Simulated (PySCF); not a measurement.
# C6H8N2S: a tour of settings

Aim: see how C6H8N2S (`Cc1nsnc1C1CC1`) answers to the choice of functional, basis, grid and SCF options, and what happens with inputs that are wrong on purpose.

Programs: PySCF 2.14.0, with density-fitted response routines of our own. Each step states its level of theory. These are calculated values for one molecule, in the gas phase or a continuum, unless marked as measured. Atoms count from 0, in the outputs and in this text.

**1. The molecule as given**

17 atoms, charge 0, multiplicity 1; geometry from: GFN2-xTB.

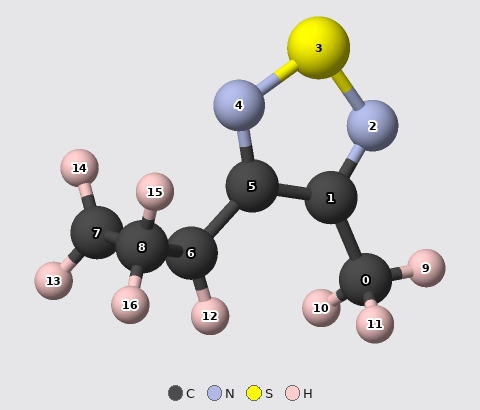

As it starts; carbon dark grey, nitrogen light blue, sulfur yellow, hydrogen pink, atoms numbered; sticks join atoms by distance.

**2. Shielding tensors: PBE0/pcSseg-1**

Job settings and geometry (Å):

```
{"job": {"kind": "nmr", "xc": "PBE0", "basis": "pcSseg-1"}, "charge": 0, "multiplicity": 1}
C     -2.323747    -0.862671    -0.064013
C     -1.607733     0.439674    -0.030239
N     -2.263408     1.577217    -0.030619
S     -1.209714     2.813206     0.010099
N      0.137027     1.905779     0.029321
C     -0.192339     0.630540     0.005023
C      0.815663    -0.431014     0.014481
C      2.094526    -0.220984     0.786431
C      2.124203    -0.204511    -0.701711
H     -3.395086    -0.684771    -0.081164
H     -2.072129    -1.453795     0.815779
H     -2.039886    -1.427705    -0.951290
H      0.400149    -1.430205    -0.003823
H      2.512823    -1.068490     1.307979
H      2.199802     0.721109     1.300918
H      2.249744     0.748514    -1.191127
H      2.563106    -1.039863    -1.225955
```

Method: GIAO PBE0/pcSseg-1 NMR shielding, non-relativistic, gas phase.

The run is started by

```
$ OMP_NUM_THREADS=1 python probes_run.py task.json out
```

This one command runs all jobs of the session in turn.

The program printed:

```text
coarse grid: 15224 points
cycle   1  E = -740.4130680124  dE =  1.746e+00  |g| = 4.311e-01  |ddm| = 4.135e+00
cycle   2  E = -740.3967813391  dE =  1.629e-02  |g| = 5.173e-01  |ddm| = 9.647e-01
cycle   3  E = -740.4588553018  dE = -6.207e-02  |g| = 5.858e-02  |ddm| = 5.304e-01
cycle   4  E = -740.4593953645  dE = -5.401e-04  |g| = 3.299e-02  |ddm| = 9.365e-02
cycle   5  E = -740.4596442226  dE = -2.489e-04  |g| = 8.543e-03  |ddm| = 3.838e-02
cycle   6  E = -740.4596566457  dE = -1.242e-05  |g| = 4.868e-03  |ddm| = 1.261e-02
cycle   7  E = -740.4596622927  dE = -5.647e-06  |g| = 8.723e-04  |ddm| = 5.228e-03
final grid: 143960 points
cycle   8  E = -740.5121241626  dE = -4.210e-05  |g| = 1.059e-02  |ddm| = 4.235e-02
cycle   9  E = -740.5120890044  dE =  3.516e-05  |g| = 1.555e-02  |ddm| = 2.642e-02
cycle  10  E = -740.5121506442  dE = -6.164e-05  |g| = 2.599e-03  |ddm| = 1.828e-02
cycle  11  E = -740.5121522898  dE = -1.646e-06  |g| = 4.001e-04  |ddm| = 2.676e-03
cycle  12  E = -740.5121523142  dE = -2.440e-08  |g| = 2.409e-04  |ddm| = 5.915e-04
cycle  13  E = -740.5121523257  dE = -1.146e-08  |g| = 8.099e-05  |ddm| = 2.606e-04
cycle  14  E = -740.5121523270  dE = -1.280e-09  |g| = 3.013e-05  |ddm| = 9.305e-05
cycle  15  E = -740.5121523272  dE = -2.049e-10  |g| = 6.407e-06  |ddm| = 3.298e-05
converged SCF energy = -740.5121523272

GIAO shielding tensors (ppm)
atom      isotropic    diamagn.    paramagn.     s11        s22        s33       span
  0 C      169.204     247.667     -78.463    155.191    164.336    188.085     32.894
  1 C       26.399     259.102    -232.703    -42.027      8.141    113.081    155.108
  2 N     -122.841     332.426    -455.267   -367.338   -180.854    179.668    547.007
  3 S       -0.085    1058.820   -1058.905   -181.731     85.572     95.904    277.635
  4 N     -105.254     328.388    -433.642   -354.044   -162.207    200.489    554.534
  5 C       18.181     253.742    -235.562    -41.655    -13.394    109.590    151.245
  6 C      174.153     245.700     -71.548    139.050    164.857    218.551     79.501
  7 C      171.466     253.000     -81.535    136.331    173.745    204.322     67.991
  8 C      171.375     252.985     -81.610    136.062    173.725    204.340     68.278
  9 H       28.425      26.976       1.449     22.867     27.619     34.789     11.922
 10 H       29.064      29.742      -0.678     24.366     28.482     34.344      9.978
 11 H       29.062      29.718      -0.656     24.382     28.433     34.372      9.990
 12 H       29.630      33.240      -3.610     21.185     29.331     38.373     17.187
 13 H       30.576      30.550       0.026     24.565     26.491     40.672     16.107
 14 H       30.398      31.591      -1.193     24.052     28.694     38.448     14.396
 15 H       30.411      31.592      -1.181     24.077     28.712     38.445     14.368
 16 H       30.574      30.555       0.020     24.567     26.491     40.666     16.099
```

Wall time 33 s (1 thread of Arm Neoverse V1, shared host); peak memory 0.95 GiB.

Shifts follow as δ = σ(reference) − σ, with reference shieldings (ppm) from runs at the same level and on the same kind of geometry: 1H TMS 31.72, 13C TMS 186.9, 15N NH3 267.7, 33S CS2 504. The references are single molecules in the gas phase, so shifts against H2O, NH3, PH3, H3PO4 or CFCl3 are not on the usual liquid scales and can be off by tens of ppm. Atoms listed in one row are averaged.

| atoms | environment | σ (ppm) | δ (ppm) | δ scaled to CDCl3 |
| --- | --- | --- | --- | --- |
| C5 | substituted aromatic carbon next to a ring nitrogen | 18.2 | 168.7 | 162.8 |
| C1 | substituted aromatic carbon next to a ring nitrogen | 26.4 | 160.5 | 154.8 |
| C0 | methyl carbon on an aromatic ring | 169.2 | 17.7 | 15.4 |
| C7, C8 | three-membered-ring carbon | 171.4 | 15.5 | 13.2 |
| C6 | three-membered-ring carbon | 174.2 | 12.8 | 10.6 |
| H9, H10, H11 | hydrogen on a methyl carbon on an aromatic ring | 28.85 | 2.87 | 2.81 |
| H12 | hydrogen on a three-membered-ring carbon | 29.63 | 2.09 | 2.07 |
| H14, H15 | hydrogen on a three-membered-ring carbon | 30.40 | 1.31 | 1.34 |
| H13, H16 | hydrogen on a three-membered-ring carbon | 30.58 | 1.14 | 1.18 |
| N2 | pyridine-type nitrogen of an azole | -122.8 | 390.6 | – |
| N4 | pyridine-type nitrogen of an azole | -105.3 | 373.0 | – |
| S3 | aromatic ring sulfur | 0 | 504 | – |

The scaled column applies a straight-line fit of computed shieldings to shifts measured in CDCl3, with any fitted terms for Cl, Br or S neighbours (root-mean-square error 0.16 ppm for H, 1.9 ppm for C).

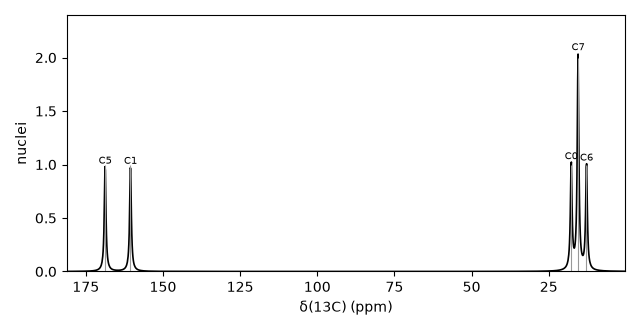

13C lines at the computed shifts, without couplings. Lines are broadened to a width of 0.62 ppm (Lorentzian).

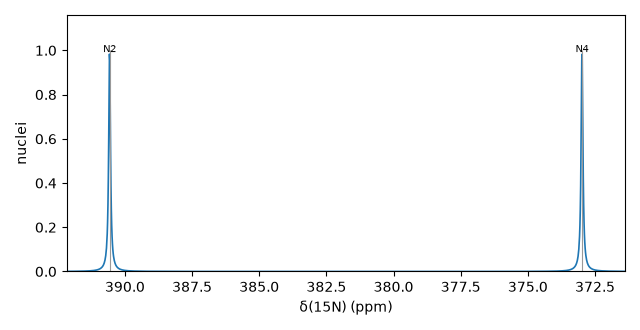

15N lines at the computed shifts, without couplings. Lines are broadened to a width of 0.08 ppm (Lorentzian).

The run also stored atomic charges by several schemes (e):

| atoms | Mulliken | IAO | Hirshfeld | ESP fit |
| --- | --- | --- | --- | --- |
| C0 | -0.14 | -0.44 | -0.11 | -0.48 |
| C1 | 0.02 | 0.09 | 0.05 | 0.38 |
| N2 | -0.49 | -0.46 | -0.20 | -0.46 |
| S3 | 0.52 | 0.66 | 0.22 | 0.29 |
| N4 | -0.52 | -0.48 | -0.19 | -0.38 |
| C5 | 0.13 | 0.08 | 0.04 | 0.31 |
| C6 | -0.28 | -0.16 | -0.05 | -0.35 |
| C7, C8 | -0.16 | -0.28 | -0.08 | -0.26 |

Mulliken charges:

C0 -0.14; C1 0.02; N2 -0.49; S3 0.52; N4 -0.52; C5 0.13; C6 -0.28; C7 -0.16; C8 -0.16; H9 0.14; H10 0.14; H11 0.14; H12 0.10; H13 0.13; H14 0.15; H15 0.15; H16 0.13

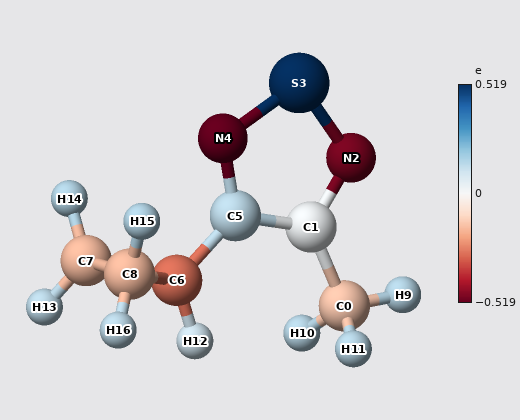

Mulliken charges, as colours on the atoms.

Mayer bond orders: C0–C1 1.05, C1–N2 1.57, N2–S3 1.21, S3–N4 1.20, N4–C5 1.58, C5–C6 0.99, C6–C7 0.94, C7–C8 0.98, C5–C1 1.15, C8–C6 0.94.

Ring of atoms C1, N2, S3, N4, C5: NICS(0) -12.7, NICS(1) -12.4, NICS(1)zz -29.9 ppm (means of both faces).

Ring of atoms C6, C7, C8: NICS(0) -42.8, NICS(1) -7.0, NICS(1)zz -23.2 ppm (means of both faces).

In rings of three or four atoms NICS is ruled by the nearby σ bonds, so it says little on aromaticity.

**3. Ultraviolet spectrum: PBE0/def2-SVPD**

Settings changed since step 2:

```diff
@@ -1,2 +1,2 @@
-{"job": {"kind": "nmr", "xc": "PBE0", "basis": "pcSseg-1"}, "charge": 0, "multiplicity": 1}
+{"job": {"kind": "uv", "xc": "PBE0", "basis": "def2-SVPD", "nstates": 6, "ntriplets": 2}, "charge": 0, "multiplicity": 1}
 C     -2.323747    -0.862671    -0.064013
```

With the program's defaults for keys left out, this is: TDDFT PBE0/def2-SVPD, vertical, gas phase, core orbitals frozen in the response.

The program printed:

```text
coarse grid: 15224 points
cycle   1  E = -740.1033728857  dE =  1.662e+00  |g| = 4.092e-01  |ddm| = 7.957e+00
cycle   2  E = -740.0851219400  dE =  1.825e-02  |g| = 5.024e-01  |ddm| = 1.930e+00
cycle   3  E = -740.1468776448  dE = -6.176e-02  |g| = 6.005e-02  |ddm| = 9.850e-01
cycle   4  E = -740.1474494440  dE = -5.718e-04  |g| = 3.726e-02  |ddm| = 2.006e-01
cycle   5  E = -740.1477900443  dE = -3.406e-04  |g| = 1.022e-02  |ddm| = 9.074e-02
cycle   6  E = -740.1478105359  dE = -2.049e-05  |g| = 4.837e-03  |ddm| = 2.903e-02
cycle   7  E = -740.1478163087  dE = -5.773e-06  |g| = 8.080e-04  |ddm| = 1.137e-02
final grid: 143960 points
cycle   8  E = -740.2262302510  dE = -4.083e-05  |g| = 1.049e-02  |ddm| = 2.046e-01
cycle   9  E = -740.2261898667  dE =  4.038e-05  |g| = 1.579e-02  |ddm| = 4.672e-02
cycle  10  E = -740.2262575021  dE = -6.764e-05  |g| = 2.591e-03  |ddm| = 3.161e-02
cycle  11  E = -740.2262592310  dE = -1.729e-06  |g| = 3.710e-04  |ddm| = 5.642e-03
cycle  12  E = -740.2262592551  dE = -2.401e-08  |g| = 1.893e-04  |ddm| = 1.173e-03
cycle  13  E = -740.2262592626  dE = -7.530e-09  |g| = 5.276e-05  |ddm| = 3.769e-04
cycle  14  E = -740.2262592630  dE = -4.525e-10  |g| = 3.066e-05  |ddm| = 1.691e-04
converged SCF energy = -740.2262592630

Static polarisability (au): isotropic 98.409, principal 71.385 102.616 121.227

Singlet excitations
state   eV       nm        f      main configurations
  1   5.0792    244.1   0.00003   H-1->L 0.99
  2   5.1124    242.5   0.20590   H->L 0.96
  3   5.8931    210.4   0.00041   H->L+1 0.95
  4   6.0084    206.4   0.00342   H-3->L 0.82, H-4->L 0.15
  5   6.3701    194.6   0.00529   H-2->L 0.91
  6   6.6182    187.3   0.00336   H->L+2 0.95

Triplet excitations (Tamm-Dancoff, eV): 3.6269 4.3909
```

It took 49 s on 1 thread of Arm Neoverse V1, shared host; peak memory 1 GiB.

The orbitals next to the gap, with their largest atomic shares:

| orbital | eV | atoms |
| --- | --- | --- |
| HOMO−3 | -8.74 | C7 21 %, C8 21 %, N4 13 % |
| HOMO−2 | -8.43 | N4 29 %, N2 24 %, C1 11 % |
| HOMO−1 | -8.17 | N2 42 %, N4 36 %, S3 7 % |
| HOMO | -7.06 | S3 34 %, C5 14 %, C1 13 % |
| LUMO | -1.27 | N4 23 %, S3 23 %, N2 22 % |
| LUMO+1 | 0.32 | S3 72 %, N4 10 %, N2 10 % |
| LUMO+2 | 0.58 | C0 18 %, S3 14 %, H12 11 % |

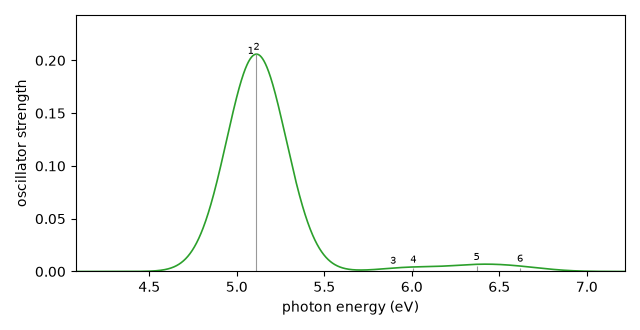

Absorption spectrum from the 6 singlet states computed; above the last one it falls off for lack of states. Lines are broadened to a width of 0.40 eV (Gaussian).

Ground-state properties from the same run:

| property | computed |
| --- | --- |
| dipole moment (D) | 2.59 |
| polarisability (Å³) | 14.58 |
| HOMO–LUMO gap (eV) | 5.79 |
| −ε(HOMO) (eV) | 7.06 |

**4. Ultraviolet spectrum: r2SCAN/6-31G-J**

Settings changed since step 3:

```diff
@@ -1,2 +1,2 @@
-{"job": {"kind": "uv", "xc": "PBE0", "basis": "def2-SVPD", "nstates": 6, "ntriplets": 2}, "charge": 0, "multiplicity": 1}
+{"job": {"kind": "uv", "xc": "r2SCAN", "basis": "6-31G-J", "nstates": 3, "ntriplets": 2, "tda": true, "scf": {"guess": "random", "max_cycle": 57}}, "charge": 0, "multiplicity": 1}
 C     -2.323747    -0.862671    -0.064013
```

With the program's defaults for keys left out, this is: r2SCAN/6-31G-J.

The program printed:

```text
KeyError: 'Element s (Z=16) not found in basis 6-31G-J version 0'
```

It took 0.01 s on 1 thread of Arm Neoverse V1, shared host.

Why it failed: The basis 6-31G-J has no functions for an element of the molecule, so the input was refused before any integral. Cure: choose a basis that covers all elements.

**5. J couplings: mPW1PW91/pcSseg-1 in methanol**

Settings changed since step 4:

```diff
@@ -1,2 +1,2 @@
-{"job": {"kind": "uv", "xc": "r2SCAN", "basis": "6-31G-J", "nstates": 3, "ntriplets": 2, "tda": true, "scf": {"guess": "random", "max_cycle": 57}}, "charge": 0, "multiplicity": 1}
+{"job": {"kind": "j", "xc": "mPW1PW91", "basis": "pcSseg-1", "solvent": "methanol", "scf": {"guess": "atom"}}, "charge": 0, "multiplicity": 1}
 C     -2.323747    -0.862671    -0.064013
```

Method: mPW1PW91/pcSseg-1 indirect spin-spin coupling, non-relativistic, IEF-PCM methanol.

The program printed:

```text
final grid: 143960 points
cycle   1  E = -740.4505642536  dE =  3.561e+00  |g| = 1.455e+00  |ddm| = 4.380e+00
cycle   2  E = -740.0131372846  dE =  4.374e-01  |g| = 1.955e+00  |ddm| = 3.498e+00
cycle   3  E = -740.9868019870  dE = -9.737e-01  |g| = 2.063e-01  |ddm| = 2.372e+00
cycle   4  E = -740.9914619350  dE = -4.660e-03  |g| = 1.544e-01  |ddm| = 3.503e-01
cycle   5  E = -740.9970372935  dE = -5.575e-03  |g| = 3.572e-02  |ddm| = 1.489e-01
cycle   6  E = -740.9972897074  dE = -2.524e-04  |g| = 9.348e-03  |ddm| = 3.630e-02
cycle   7  E = -740.9973099871  dE = -2.028e-05  |g| = 2.639e-03  |ddm| = 9.424e-03
cycle   8  E = -740.9973118180  dE = -1.831e-06  |g| = 8.840e-04  |ddm| = 3.847e-03
cycle   9  E = -740.9973120047  dE = -1.867e-07  |g| = 4.016e-04  |ddm| = 1.185e-03
cycle  10  E = -740.9973120362  dE = -3.149e-08  |g| = 1.576e-04  |ddm| = 4.538e-04
cycle  11  E = -740.9973120417  dE = -5.534e-09  |g| = 4.661e-05  |ddm| = 1.679e-04
cycle  12  E = -740.9973120423  dE = -5.455e-10  |g| = 8.701e-06  |ddm| = 5.207e-05
converged SCF energy = -740.9973120423

Indirect spin-spin couplings (Hz)
  i      j    bonds     total        FC       PSO       DSO        SD
  0 C    9 H    1    146.188   144.321     1.159     0.709         -
  0 C   10 H    1    143.783   141.788     1.277     0.718         -
  0 C   11 H    1    143.892   141.899     1.276     0.718         -
  0 C   12 H    4      0.216     0.121    -0.260     0.355         -
  1 C    9 H    2     -6.869    -6.654    -0.264     0.049         -
  1 C   10 H    2     -7.238    -7.246    -0.083     0.091         -
  1 C   11 H    2     -7.245    -7.255    -0.079     0.089         -
  1 C   12 H    3      0.987     1.113    -0.407     0.281         -
  1 C   14 H    4     -0.166    -0.160     0.113    -0.120         -
  1 C   15 H    4     -0.162    -0.156     0.112    -0.118         -
  2 N    9 H    3     -2.037    -2.212     0.289    -0.114         -
  2 N   10 H    3     -3.481    -3.592     0.006     0.105         -
  2 N   11 H    3     -3.452    -3.563     0.007     0.104         -
  3 S    9 H    4     -0.255    -0.177     0.005    -0.083         -
  3 S   10 H    4      0.196     0.238     0.051    -0.093         -
  3 S   11 H    4      0.200     0.242     0.051    -0.093         -
  3 S   12 H    4     -0.269    -0.118    -0.049    -0.102         -
  4 N   10 H    4      0.634     0.583    -0.052     0.102         -
  4 N   11 H    4      0.642     0.591    -0.052     0.103         -
  4 N   12 H    3     -3.035    -3.177    -0.017     0.160         -
  4 N   14 H    4      0.362     0.397     0.174    -0.210         -
  4 N   15 H    4      0.362     0.397     0.173    -0.209         -
  5 C    9 H    3      4.517     4.517     0.318    -0.318         -
  5 C   10 H    3      1.448     1.534    -0.215     0.129         -
  5 C   11 H    3      1.450     1.535    -0.211     0.126         -
  5 C   12 H    2      0.941     1.250    -0.432     0.123         -
  5 C   13 H    3      2.091     2.128     0.229    -0.265         -
  5 C   14 H    3      4.350     4.414    -0.315     0.252         -
  5 C   15 H    3      4.356     4.417    -0.313     0.253         -
  5 C   16 H    3      2.089     2.126     0.228    -0.264         -
  6 C    9 H    4      0.166     0.197     0.199    -0.231         -
  6 C   12 H    1    167.297   165.459     0.655     1.183         -
  6 C   13 H    2     -2.201    -2.278     0.286    -0.209         -
  6 C   14 H    2     -3.074    -3.205     0.293    -0.163         -
  6 C   15 H    2     -3.069    -3.200     0.294    -0.163         -
  6 C   16 H    2     -2.212    -2.289     0.286    -0.209         -
  7 C   10 H    5      0.218     0.231     0.005    -0.017         -
  7 C   12 H    2     -2.571    -2.655     0.325    -0.241         -
  7 C   13 H    1    170.170   168.527     0.815     0.829         -
  7 C   14 H    1    170.585   168.966     0.716     0.903         -
  7 C   15 H    2     -2.967    -2.906     0.233    -0.294         -
  7 C   16 H    2     -3.315    -3.249     0.286    -0.351         -
  8 C   11 H    5      0.221     0.233     0.004    -0.017         -
  8 C   12 H    2     -2.566    -2.651     0.326    -0.242         -
  8 C   13 H    2     -3.329    -3.263     0.284    -0.350         -
  8 C   14 H    2     -2.980    -2.919     0.232    -0.293         -
  8 C   15 H    1    170.557   168.938     0.716     0.902         -
  8 C   16 H    1    170.111   168.469     0.814     0.828         -
  9 H   10 H    2    -14.851   -14.744     2.445    -2.552         -
  9 H   11 H    2    -14.885   -14.778     2.444    -2.551         -
 10 H   11 H    2    -17.808   -17.764     2.391    -2.436         -
 10 H   12 H    5      0.194    -0.146    -1.644     1.984         -
 11 H   12 H    5      0.194    -0.139    -1.613     1.946         -
 12 H   13 H    3      6.424     6.408     0.092    -0.077         -
 12 H   14 H    3      3.295     3.578     2.251    -2.535         -
 12 H   15 H    3      3.298     3.582     2.251    -2.535         -
 12 H   16 H    3      6.421     6.406     0.096    -0.082         -
 13 H   14 H    2     -7.356    -7.240     2.804    -2.921         -
 13 H   15 H    3      4.913     5.279     2.373    -2.740         -
 13 H   16 H    3      7.156     7.232     0.378    -0.454         -
 14 H   15 H    3      7.451     7.444     0.077    -0.071         -
 14 H   16 H    3      4.901     5.267     2.374    -2.740         -
 15 H   16 H    2     -7.403    -7.288     2.798    -2.913         -
```

Wall time 37 s (1 thread of Arm Neoverse V1, shared host); peak memory 1 GiB.

The basis is not made for couplings: without tight functions at the nuclei these values are rough.

A choice of the couplings up to four bonds, sorted by the number of bonds, with means over like pairs; isotopes 13C, 1H, 15N, 33S:

| pair | bonds | J (Hz) | Fermi contact (Hz) | dihedral (°) |
| --- | --- | --- | --- | --- |
| C7–H14 | 1 | 170.6 | 169.0 | – |
| C7–H13 | 1 | 170.1 | 168.5 | – |
| C6–H12 | 1 | 167.3 | 165.5 | – |
| C0–H9 | 1 | 144.6 | 142.7 | – |
| H9–H10 | 2 | -15.8 | -15.8 | – |
| H13–H14 | 2 | -7.4 | -7.3 | – |
| C1–H9 | 2 | -7.1 | -7.1 | – |
| C7–H16 | 2 | -3.3 | -3.3 | – |
| C6–H14 | 2 | -3.1 | -3.2 | – |
| C7–H15 | 2 | -3.0 | -2.9 | – |
| C7–H12 | 2 | -2.6 | -2.7 | – |
| C6–H13 | 2 | -2.2 | -2.3 | – |
| H14–H15 | 3 | 7.5 | 7.4 | 0 |
| H13–H16 | 3 | 7.2 | 7.2 | 0 |
| H12–H13 | 3 | 6.4 | 6.4 | -2 |
| H13–H15 | 3 | 4.9 | 5.3 | -146 |
| C5–H14 | 3 | 4.4 | 4.4 | 0 |
| H12–H14 | 3 | 3.3 | 3.6 | -144 |
| N4–H12 | 3 | -3.0 | -3.2 | 180 |
| N2–H9 | 3 | -3.0 | -3.1 | – |
| C5–H9 | 3 | 2.5 | 2.5 | – |

The spin-dipole term was not solved, so all couplings lack that part.

The response was solved for the nuclei of H alone, so couplings that need other nuclei can be missing.

Quadrupole couplings from the field gradients of the same density:

| atom | isotope | eQq/h (MHz) | η |
| --- | --- | --- | --- |
| S3 | 33S | -41.0 | 0.58 |
| N2 | 14N | -4.479 | 0.13 |
| N4 | 14N | -4.362 | 0.22 |

Joined with the shifts from before (PBE0/pcSseg-1, unscaled), the couplings predict the line list below for 600 MHz.

1H NMR δ 2.87 (s, 3H), 2.09 (tt, J = 6.4, 3.3 Hz, 1H), 1.31 (m, 2H), 1.14 (m, 2H).

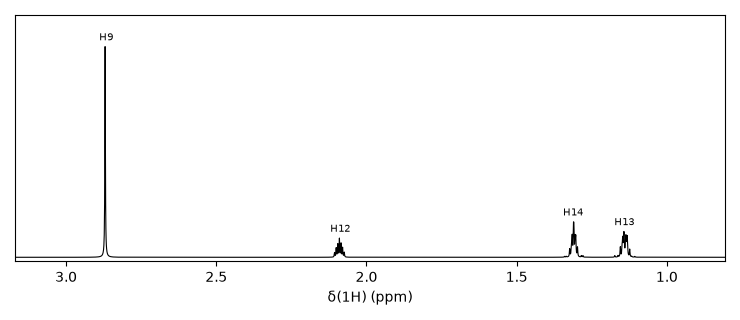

Simulated proton spectrum at 600 MHz, by exact diagonalisation of each spin system; lines 1.2 Hz wide, exchangeable protons uncoupled.

(Continued in part 2 of 2.)
